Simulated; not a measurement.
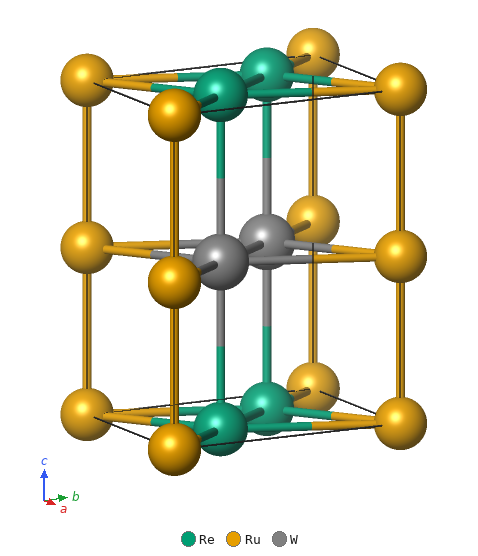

The structure above is drawn in ball-and-stick style and viewed slightly off an axis. Atoms at the boundary of the conventional unit cell (the box) are drawn once for each face, edge or corner they touch. Cell: a = 4.77 Å, b = 4.77 Å, c = 4.96 Å, α = 90.00°, β = 90.00°, γ = 120.00°.

Origin of the cell: a random cell made by a generator, so it need not be a real form of the compound. Earlier steps of the study, as a rule a relaxation of our own, may have changed the cell and positions, so they can lie some per cent off the listed ones. It was run through an electronic-structure code as a DFT input.

What structure is drawn here?

The stoichiometry is ReRuW. Its lattice is primitive hexagonal, its space group P6/mmm (No. 191). With Z = 2, the cell contains 2 Re, 2 Ru, 2 W. Every Re atom has three Re, three Ru and two W (about 2.8 Å to Re, 2.8 Å to Ru, 2.5 Å to W) as neighbours. The coordination shell of W holds three Ru, three W and two Re (about 2.8 Å to Ru, 2.8 Å to W, 2.5 Å to Re). Ru takes two kinds of site: 1b with six W and two Ru (about 2.8 Å to W, 2.5 Å to Ru); 1a with six Re and two Ru (about 2.8 Å to Re, 2.5 Å to Ru). The bonds build a three-dimensional framework.

Theory: DFT PBE, scalar-relativistic, plane waves, PAW. Numerical settings: a cutoff energy of 420 eV, Brillouin-zone sampling on a 12×12×8 mesh, Gaussian smearing of 0.1 eV, no spin polarisation.

Classify it as metallic or gapped, with the value.

A metal: bands cross the Fermi level.

List the Bader charges.

Re -0.17 e; Ru -0.31 to -0.09 e; W +0.37 e.

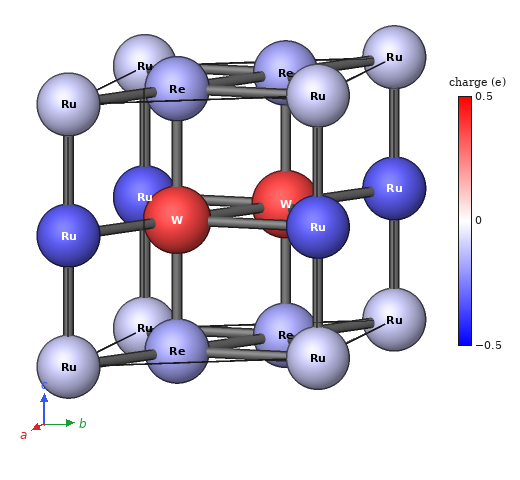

The atoms coloured by those charges. The run's cell of 6 atoms is drawn.

Does the calculation find this structure at rest?

Yes. All forces vanish to within 0.01 eV/Å. The pressure is 0.0 GPa, close to zero.

Time and hardware: the PBE single point behind this (6 atoms in its input) took 2.7 min (wall time) on one thread of Intel Xeon Platinum 8175M (Skylake/Cascade Lake), with a peak memory of 0.98 GiB. Command: `dft run input.yaml --threads 1 --pin off --max-ram 2560MiB --backend cpu --events-out ev --progress --plain --runs-dir out`. The host was shared with other jobs. The program was a development build.
